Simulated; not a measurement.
Wannier-function calculation of ZnSb2C

System: ZnSb2C (P3m1, 4 atoms in the cell).
Method: maximally localised Wannier functions of PBE bands, plane waves, PAW, no spin polarisation.

The structure was built on a prototype by a generator; it need not be a known phase. The geometry comes from this level: r2SCAN. It belongs to a series of runs on one base structure; here: anion s p. Figures and captions count atoms from 1; the log counts them from 0 in places.

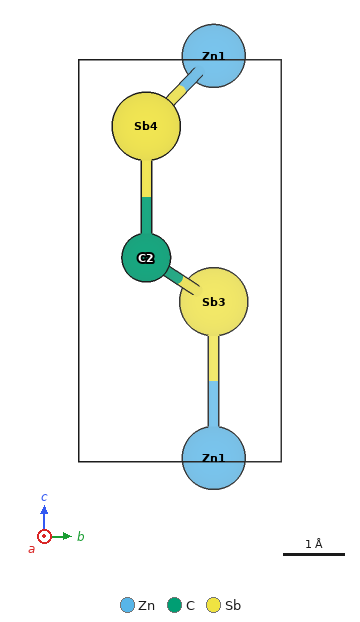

*The input geometry (ball-and-stick view of the cell of the calculation, along the a axis; atoms are numbered from 1 in the order of the input). An atom can appear more than once, as a periodic image.*

Near neighbours in the periodic cell (some may lie outside the picture): Zn has 4 Sb at 2.54 to 2.60 Å; C has 4 Sb at 2.19 to 2.36 Å; Sb has 3 C at 2.36 Å and 1 Zn at 2.60 Å; Sb has 1 C at 2.19 Å and 3 Zn at 2.54 Å.

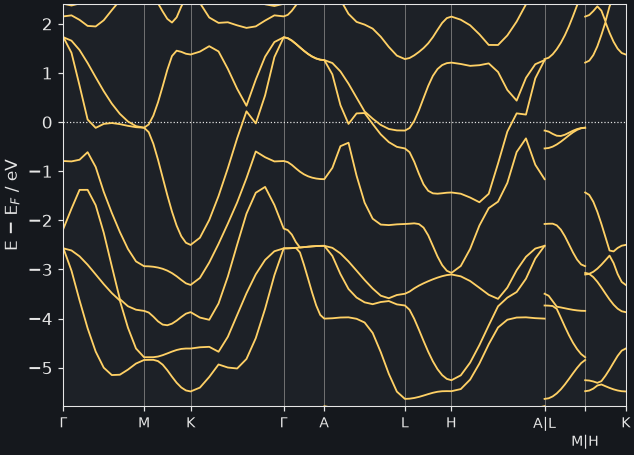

*Band structure along Γ–M–K–Γ–A–L–H–A|L–M|H–K, with energies from the Fermi level.*

Bands cross the Fermi level: a metal at this level of theory.

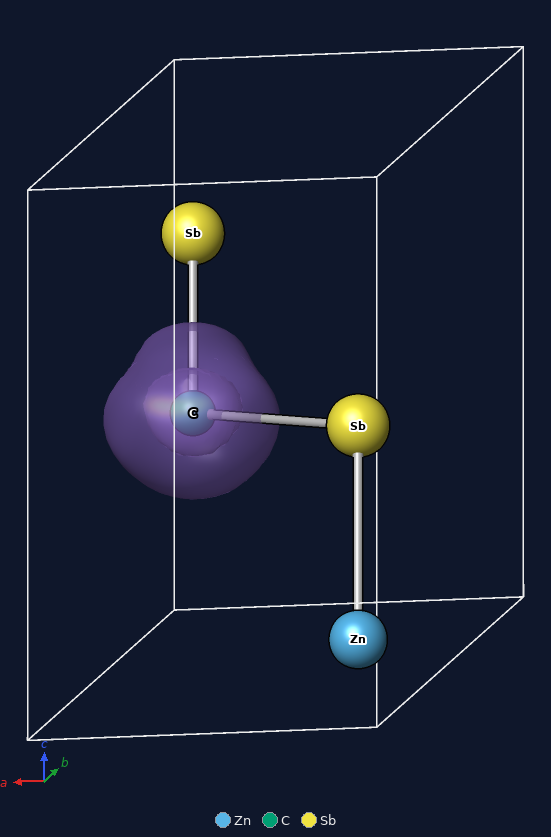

*Isosurface of the electron localisation function at 0.7 (purple), seen at an oblique angle. Only the valence region is drawn (cores and ρ < 0.01 e/Å³ removed). Sticks mark near contacts. The outline is the cell set on symmetry axes.*

Profiles from the grid: Sb–C (2.19 Å): the ELF is about 0.50 at the midpoint. Zn–Sb (2.54 Å): the ELF is about 0.55 at the midpoint. The fields are those of the smooth PAW valence density.

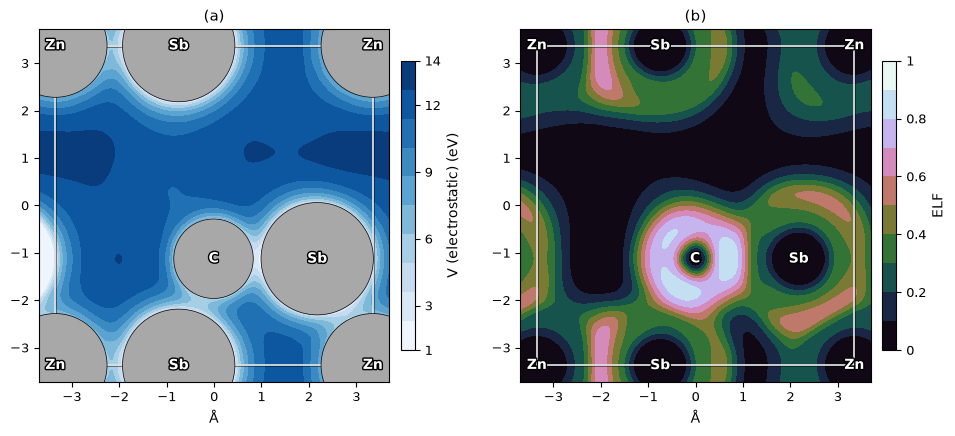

*(a) electrostatic potential (local pseudopotential plus Hartree) felt by an electron; (b) electron localisation function on the (110) plane of the conventional cell. Grey discs, where drawn, cover atomic cores.*

Atoms in the plane: Zn, C and Sb. Sb–C (2.19 Å): the ELF is about 0.50 at the midpoint. Zn–Sb (2.54 Å): the ELF is about 0.55 at the midpoint. Sb–C (2.36 Å): the ELF is about 0.50 at the midpoint. Zn–Sb (2.60 Å): the ELF peaks at about 0.65 between the atoms. Outside the cores the potential energy rises away from the atoms and is highest about 2.2 Å from the nearest atoms; outside the discs it spans about 12 eV, and its zero is arbitrary.

The input and output of the run follow.

## The input
```yaml
crystal:
  lattice:
    - [3.8930571189, 0.0, 0.0]
    - [-1.9465285594, 3.3714863633, 0.0]
    - [0.0, 0.0, 6.6959902964]
  atoms:
    - { symbol: Zn, position: [0.3333333333, 0.6666666667, 0.009556545] }
    - { symbol: C, position: [0.6666666667, 0.3333333333, 0.5078208581] }
    - { symbol: Sb, position: [0.3333333333, 0.6666666667, 0.3981606298] }
    - { symbol: Sb, position: [0.6666666667, 0.3333333333, 0.8344619671] }
kpoints:
  mp_grid: { grid: [6, 6, 4] }
  band_path:
    path:
      - [[0.0, 0.0, 0.0], [0.5, 1.130793084991e-17, -4.863787606418e-18], [0.3333333333333, 0.3333333333333, -3.242525070945e-18], [0.0, 0.0, 0.0], [4.775242658753e-35, -4.655250240202e-35, 0.5], [0.5, 1.171668372284e-17, 0.5], [0.3333333333333, 0.3333333333333, 0.5], [4.775242658753e-35, -4.655250240202e-35, 0.5]]
      - [[0.5, 1.171668372284e-17, 0.5], [0.5, 1.130793084991e-17, -4.863787606418e-18]]
      - [[0.3333333333333, 0.3333333333333, 0.5], [0.3333333333333, 0.3333333333333, -3.242525070945e-18]]
    npoints: 10
hamiltonian:
  xc: pbe
scf:
  occupations: { method: fermi_dirac, width: 0.02 }
  n_extra_bands: 6
output:
  forces: false
  stress: false
  eigenvalues: true
  wannier:
    kmesh: [6, 6, 2]
    projections:
      - { species: C, l: s, shell: 2 }
      - { species: C, l: p, shell: 2 }
      - { species: Sb, l: s, shell: 5 }
      - { species: Sb, l: p, shell: 5 }
    minimise: true
    write_hr: true
    conv_tol: 1.0e-08
    max_iter: 3000
  write_density: true
  write_potential: true
  elf: true
  volumetric_format: npy
```

## File wannier.win
```
! dft wannier90 interface
! projections by site (counted from 0) and shell: 1 2S, 1 2P, 2 5S, 3 5S, 2 5P, 3 5P
! states of the run's bands (counted from 1): 11-12, combinations of 13-29
! their least projectability: 0.6345
num_bands = 12
num_wann  = 12
num_iter  = 2000
conv_tol = 1e-8
conv_window = 5
guiding_centres = true
shell_list = 2 1
write_hr = true

begin unit_cell_cart
Ang
        3.893057118870407   -2.886743016358747e-11                      0.0
      -1.9465285594102035       3.3714863633400616                      0.0
                      0.0                      0.0             6.6959902964
end unit_cell_cart

begin atoms_frac
Zn        0.3333333333333333       0.6666666666666666              0.009556545
C         0.6666666666666666      0.33333333333333326             0.5078208581
Sb        0.3333333333333333       0.6666666666666666             0.3981606298
Sb        0.6666666666666666      0.33333333333333326             0.8344619671
end atoms_frac

mp_grid = 6 6 2
```

Launched with:
```bash
dft run input.yaml --threads 4 --pin off --max-ram 3686MiB --backend cpu --events-out ev --progress --plain --runs-dir out
```

## The program's output
```
scf.n_extra_bands = 6 over 23 filled bands (N_el = 46.0): the run solves 29 bands
Engine: dft, aarch64-unknown-linux-gnu
Pseudopotentials: kind: paw
Pseudopotential: Zn, paw, valence charge 12, recommended cutoff 420 eV (normal), Zn.paw
Pseudopotential: C, paw, valence charge 4, recommended cutoff 420 eV (normal), C.paw
Pseudopotential: Sb, paw, valence charge 15, recommended cutoff 420 eV (normal), Sb.paw
Functional definition: PBE
  parameter kappa = 0.804
  parameter beta = 0.06672455060314922
  exchange = pbe_x(kappa = kappa, mu = beta*pi^2/3)
  correlation = pbe_c(beta = beta)
Crystal: 4 atoms, lattice volume = 87.887 Å³
Basis set: ecut = 420 eV, 1727 PW (Γ)
Bands: 29, of which v1, the nominal top of the filled ones, is band 23 counted from 1 (22 counted from 0)
Symmetry: 6 space group operations
Space group: P3m1 (ITA 156), of the structure as read, at distance tolerance 4.4e-5 Å
k-points: 24 of 144 (time reversal used)
Non-local potential: Zn, projectors of the file, l = 0: 2, l = 1: 2, l = 2: 3, l = 3: 1
Non-local potential: C, projectors of the file, l = 0: 2, l = 1: 2, l = 2: 1
Non-local potential: Sb, projectors of the file, l = 0: 2, l = 1: 2, l = 2: 2, l = 3: 2
PAW form: soft (Blöchl's): semilocal exchange-correlation on the pseudo side does not see the compensation charge
PAW one-centre angular grid: Zn, 590 points (default); XC on 64 Gauss nodes
PAW one-centre angular grid: C, 110 points (default); XC on 64 Gauss nodes
PAW one-centre angular grid: Sb, 590 points (default); XC on 64 Gauss nodes
Initial density: superposition of atomic densities (neutral atoms: chi_scale 0, normalization atom), corrected by the library's trained network
Initial wavefunctions: pseudopotential atomic-orbital guess
Functional: x = pbe(κ = 0.804, μ = 0.2195149727645171), c = pbe(β = 0.06672455060314922)
SCF iter   1: F=—  HF=-16535.700820 eV  |F-HF|=—  |Δ(HF+E_count)|=         —  Δρ=3.80e-3  dr2=2.90e-2  ethr=1.77e-3  ⟨swp⟩=6.8  Hψ=3350  notcnv=0
preconditioner: auto → LDOS  [insulator: Δε(μ)=0.052 eV  Ē_g=9.657 eV  σ=0.020 eV  W_gap=0.51  n_scr=22 (ndim 8)  ℏωp=20.2 eV  f_vac=0.016  D(μ)=3.40/eV (n_scr^D=34)  ε∞_Penn≈5.4  β→1.0]
SCF iter   2: F=—  HF=-16535.697769 eV  |F-HF|=—  |Δ(HF+E_count)|=   3.05e-3  Δρ=2.61e-3  dr2=8.19e-3  ethr=6.31e-5  ⟨swp⟩=3.0  Hψ=1492  notcnv=0  defer=34
SCF iter   3: F=—  HF=-16535.696326 eV  |F-HF|=—  |Δ(HF+E_count)|=   1.44e-3  Δρ=1.89e-3  dr2=3.61e-3  ethr=1.78e-5  ⟨swp⟩=2.7  Hψ=1306  notcnv=0  defer=34
SCF iter   4: F=—  HF=-16535.695659 eV  |F-HF|=—  |Δ(HF+E_count)|=   6.67e-4  Δρ=9.00e-4  dr2=1.20e-3  ethr=7.85e-6  ⟨swp⟩=2.0  Hψ=1031  notcnv=0  defer=34
SCF iter   5: F=—  HF=-16535.695404 eV  |F-HF|=—  |Δ(HF+E_count)|=   2.55e-4  Δρ=3.13e-4  dr2=1.44e-4  ethr=2.60e-6  ⟨swp⟩=2.1  Hψ=922  notcnv=0  defer=34
SCF iter   6: F=—  HF=-16535.695384 eV  |F-HF|=—  |Δ(HF+E_count)|=   1.98e-5  Δρ=1.38e-4  dr2=2.63e-5  ethr=3.13e-7  ⟨swp⟩=2.3  Hψ=1039  notcnv=0  defer=34
SCF iter   7: F=—  HF=-16535.695382 eV  |F-HF|=—  |Δ(HF+E_count)|=   2.41e-6  Δρ=4.83e-5  dr2=3.73e-6  ethr=5.72e-8  ⟨swp⟩=2.4  Hψ=878  notcnv=0  defer=34
SCF iter   8: F=—  HF=-16535.695382 eV  |F-HF|=—  |Δ(HF+E_count)|=   4.68e-7  Δρ=1.10e-5  dr2=1.62e-7  ethr=8.11e-9  ⟨swp⟩=2.1  Hψ=821  notcnv=0  defer=34
SCF iter   9: F=-16535.695381 eV  HF=-16535.695381 eV  |F-HF|=2.70e-8  |Δ(HF+E_count)|=   2.52e-8  Δρ=5.56e-6  dr2=3.41e-8  ethr=2.17e-10  ⟨swp⟩=7.6  Hψ=2325  notcnv=0
SCF 1 converged in 9 iterations: F = -16535.695381 eV  dr2 = 3.41e-8
  greatest PAW one-centre occupation: 0.996 electrons in one spin orbital (limit 2), on the Sb atom at site 2 (counted from 0), in its partial waves of l = 2
NSCF: frozen V_eff on 93 k-points
NSCF: frozen V_eff on 17 k-points
the Wannier pass solved 17 of the 72 points of its mesh, and has the states at the others by symmetry: states obtained by the crystal's operations at points that were solved too leave a residual of 2.35e-13 eV (read by the count's bands and the next), within 8.33e-6 eV
NSCF: frozen V_eff on 17 k-points
the Wannier pass solved 17 of the 72 points of its mesh, and has the states at the others by symmetry: states obtained by the crystal's operations at points that were solved too leave a residual of 1.95e-13 eV (read by the count's bands and the next), within 8.33e-6 eV
SCF converged after 9 iterations
Free energy (F): -16535.695381 eV
Harris-Foulkes:  -16535.695381 eV  (|F-HF|=2.70e-8)
Internal energy: -16535.689893 eV  (E = F + TS)
E sigma→0 (E₀):  -16535.692637 eV
Entropy (-TS):   -0.005489 eV (-1.372 meV/atom)
Fermi energy:    9.240969 eV
--- Per-component energies (eV) ---
  E_band       = -323.905309
  E_kinetic    = 628.247945
  E_local      = -5266.501243  (includes V_loc(G=0)·N_el)
  E_nonlocal   = 1363.855646
  E_hartree    = 2320.899864
  E_xc         = -461.260842
  E_vxc        = -302.880654  (∫ρ·V_xc dr)
  E_paw        = -11075.151959  (= ΣΔE_a)
  E_vpaw       = -1388.432114  (= ΣTr[D̂ρ^β])
  E_aug_tail   = -0.000355  (compensation charges beyond the density's cutoff)
  E_ewald      = -4045.778949
  E_smearing   = -0.005489  (= −TS)
  E_closure    = 0.000000  (closes the sum)
  Σ components = -16535.695381   (vs F -16535.695381, Δ=0.00e0)
--- Band table (eV; the first three rows and the last of 24) ---
  k-point 0: bands = ["-20.3928", "-20.3928", "-20.3273", "-20.3243", "-20.3243", "-19.6434", "-19.6202", "-19.6202", "-19.5855", "-19.5855", "-4.4284", "-1.2425", "1.4095", "1.7075", "1.7075", "1.8124", "1.8786", "1.8786", "6.6701", "6.6701", "7.0723", "8.4478", "10.9668", "10.9668", "11.3921", "11.6487", "11.6487", "13.8540", "15.5011"]
  k-point 1: bands = ["-20.3928", "-20.3928", "-20.3273", "-20.3243", "-20.3243", "-19.6434", "-19.6202", "-19.6202", "-19.5855", "-19.5855", "-4.3746", "-1.5543", "1.4427", "1.7068", "1.7068", "1.8781", "1.8781", "2.4851", "6.3330", "6.6955", "6.6955", "8.1769", "10.6904", "10.6904", "11.8324", "11.9531", "11.9531", "14.0503", "15.1871"]
  k-point 2: bands = ["-20.3928", "-20.3928", "-20.3273", "-20.3243", "-20.3243", "-19.6434", "-19.6202", "-19.6202", "-19.5855", "-19.5855", "-4.3152", "-1.8162", "1.4501", "1.7062", "1.7062", "1.8775", "1.8775", "3.4580", "5.2399", "6.7216", "6.7216", "8.0781", "10.5022", "10.5022", "11.9982", "12.1799", "12.1799", "14.6541", "14.9122"]
  k-point 23: bands = ["-20.3880", "-20.3806", "-20.3295", "-20.3288", "-20.3158", "-19.6337", "-19.6230", "-19.6214", "-19.5790", "-19.5781", "-2.3304", "-0.5609", "0.3697", "1.6726", "1.8230", "1.8625", "1.8643", "2.4439", "3.7626", "3.9860", "6.1383", "6.1712", "7.8076", "10.4512", "11.3880", "12.1973", "12.6322", "13.7796", "14.3971"]
Wannier search: line search 1 of at most 3000: gauge-dependent spread (as the search counts it) 7.6145868 Å², largest recent change 2.6e0 Å² and fall left 3.3e-2 Å² against conv_tol 1.0e-8 Å², 0 stops escaped
```

## File rho_z.tsv
```
# z_ang	rho[e/angstrom^3]
# format = dft-planar-average/11
# lattice	3.893057119	-0.000000000	0.000000000
# lattice	-1.946528559	3.371486363	0.000000000
# lattice	0.000000000	0.000000000	6.695990296
# sites	4
# site	30	0.000000000	2.247657576	0.063990533
# site	6	1.946528559	1.123828788	3.400363538
# site	51	0.000000000	2.247657576	2.666079714
# site	51	1.946528559	1.123828788	5.587549234
0.000000	1.265680e0
0.148800	1.205426e0
0.297600	8.117051e-1
0.446399	4.414119e-1
0.595199	2.445344e-1
0.743999	1.584106e-1
0.892799	1.175451e-1
1.041598	9.862697e-2
1.190398	9.302649e-2
1.339198	9.622625e-2
1.487998	1.069772e-1
1.636798	1.264299e-1
1.785597	1.582360e-1
1.934397	2.138184e-1
2.083197	3.210711e-1
2.231997	5.182391e-1
2.380797	8.057692e-1
2.529596	1.090845e0
2.678396	1.224368e0
2.827196	1.138508e0
2.975996	9.160593e-1
3.124795	6.933036e-1
3.273595	5.367074e-1
3.422395	4.376011e-1
3.571195	3.672564e-1
3.719995	3.056002e-1
3.868794	2.469175e-1
4.017594	1.964789e-1
4.166394	1.600649e-1
4.315194	1.396116e-1
4.463994	1.344376e-1
4.612793	1.448202e-1
4.761593	1.755935e-1
4.910393	2.431914e-1
5.059193	3.799355e-1
5.207992	6.136808e-1
5.356792	9.100239e-1
5.505592	1.141376e0
5.654392	1.171317e0
5.803192	9.937362e-1
5.951991	7.429999e-1
6.100791	5.599436e-1
6.249591	5.100014e-1
6.398391	6.370854e-1
6.547191	9.582454e-1
```

## File v_z.tsv
```
# z_ang	v_es[eV]	v_tot[eV]
# format = dft-planar-average/11
# xc	pbe
# density_cutoff_ev	1680
# datasets	Zn=:simpson_from_first_knot:soft	C=:simpson_from_first_knot:soft	Sb=:simpson_from_first_knot:soft
# lattice	3.893057119	-0.000000000	0.000000000
# lattice	-1.946528559	3.371486363	0.000000000
# lattice	0.000000000	0.000000000	6.695990296
# sites	4
# site	30	0.000000000	2.247657576	0.063990533
# site	6	1.946528559	1.123828788	3.400363538
# site	51	0.000000000	2.247657576	2.666079714
# site	51	1.946528559	1.123828788	5.587549234
0.000000	2.473078e0	-8.890155e0
0.148800	3.208133e0	-7.700543e0
0.297600	4.223131e0	-6.022787e0
0.446399	5.544360e0	-3.856044e0
0.595199	7.064485e0	-1.393826e0
0.743999	8.648126e0	1.029351e0
0.892799	1.008606e1	2.999019e0
1.041598	1.098945e1	4.107269e0
1.190398	1.125741e1	4.407171e0
1.339198	1.114424e1	4.251081e0
1.487998	1.064977e1	3.633882e0
1.636798	9.649697e0	2.361888e0
1.785597	8.164998e0	4.078760e-1
1.934397	6.487297e0	-1.900282e0
2.083197	4.954479e0	-4.228020e0
2.231997	3.736100e0	-6.317664e0
2.380797	2.845854e0	-8.033316e0
2.529596	2.197333e0	-9.364855e0
2.678396	1.662392e0	-1.040971e1
2.827196	9.725372e-1	-1.139562e1
2.975996	3.966254e-2	-1.236711e1
3.124795	-6.996649e-1	-1.288573e1
3.273595	-7.366027e-1	-1.249907e1
3.422395	3.426489e-1	-1.085054e1
3.571195	2.532700e0	-7.998407e0
3.719995	5.233672e0	-4.570924e0
3.868794	7.733155e0	-1.352511e0
4.017594	9.544066e0	1.129726e0
4.166394	1.044094e1	2.549106e0
4.315194	1.062212e1	3.001045e0
4.463994	1.021060e1	2.602390e0
4.612793	9.181372e0	1.427337e0
4.761593	7.713779e0	-3.937470e-1
4.910393	6.182862e0	-2.576768e0
5.059193	4.887899e0	-4.693933e0
5.207992	3.932772e0	-6.465068e0
5.356792	3.292997e0	-7.779885e0
5.505592	2.887843e0	-8.659268e0
5.654392	2.660749e0	-9.149396e0
5.803192	2.482803e0	-9.404629e0
5.951991	2.061042e0	-9.740195e0
6.100791	1.555007e0	-1.013773e1
6.249591	1.314172e0	-1.037435e1
6.398391	1.446153e0	-1.026292e1
6.547191	1.878160e0	-9.748576e0
```

## File wannier.spreads.toml
```
omega_i_ang2 = 26.14030226122837
omega_d_ang2 = 0.1252066107845354
omega_od_ang2 = 4.092651571736061
omega_total_ang2 = 30.358160443748968
least_projectability = 0.6344795293205899
b_vectors_match_mmn = true
n_iter = 41
converged = true
rejected_fitted_steps = 0

[[wannier]]
r = [2.305336866450127, 1.330980271390953, 3.281186474953678]
spread = 1.819005838668783

[[wannier]]
r = [1.5877250477811888, 1.3309897983050258, 3.2811890921914215]
spread = 1.819006055468547

[[wannier]]
r = [1.9465223765328805, 0.7095152999883041, 3.2811894886162243]
spread = 1.8190063651137223

[[wannier]]
r = [1.9465299293255829, 1.1238297812748927, 3.9293038295662504]
spread = 2.0085213947686675

[[wannier]]
r = [1.308125230706121, 1.4924112678180121, 5.782338815147646]
spread = 2.5939252317037003

[[wannier]]
r = [1.9465283596818903, 0.38666415076489125, 5.782338634212506]
spread = 2.5939254154223335

[[wannier]]
r = [2.5849318505196277, 1.4924109139308999, 5.782338358386557]
spread = 2.5939255321260504

[[wannier]]
r = [0.00000008565010064202672, 1.5174819828187889, 2.188833864587961]
spread = 2.744921550714105

[[wannier]]
r = [0.6323506918042467, 2.612745501643772, 2.188834179992824]
spread = 2.7449215980428363

[[wannier]]
r = [-0.632350646143948, 2.6127453570110144, 2.188833914463042]
spread = 2.7449216800934657

[[wannier]]
r = [-0.0000001402308348048762, 2.2476574676403414, 3.20477891668585]
spread = 2.831538892028073

[[wannier]]
r = [1.9465287937982623, 1.1238287984506348, 6.559807478994019]
spread = 4.044540889598807

[[curvature_check]]
after_line_search = 23
omega_tilde_before_ang2 = 5.4672273729977245
krylov_steps = 44
lowest_ritz_value_ang2 = -2.1314682691337277
residual_ang2 = 3.0512894073531294e-17
settled = true
first_negative_step = 3
curvature_along_ang2 = -1.8994610263447735
angle_rad = 0.8378194356468074
omega_tilde_after_ang2 = 4.461218959563303
outcome = "escaped"

[[curvature_check]]
after_line_search = 41
omega_tilde_before_ang2 = 4.2178581825205965
krylov_steps = 26
lowest_ritz_value_ang2 = 0.1062549168118376
residual_ang2 = 1.2546423620767042e-9
settled = true
outcome = "no-negative-curvature"
```

## Summary

| quantity | value |
| --- | --- |
| outcome | converged |
| space group (tolerance 0.01 Å) | P3m1 (156) |
| electrons treated | 46 |
| free energy | −16535.6954 eV |
| total spread of the Wannier functions | 30.358 Å² |
| Fermi energy | 9.241 eV |
| band gap | none (metallic) |
| hardware | 4 threads of Arm Neoverse V1, 24 GiB of memory available, shared host |
| wall time | 8.5 s (CPU time 32 s) |
| peak memory | 0.43 GiB |
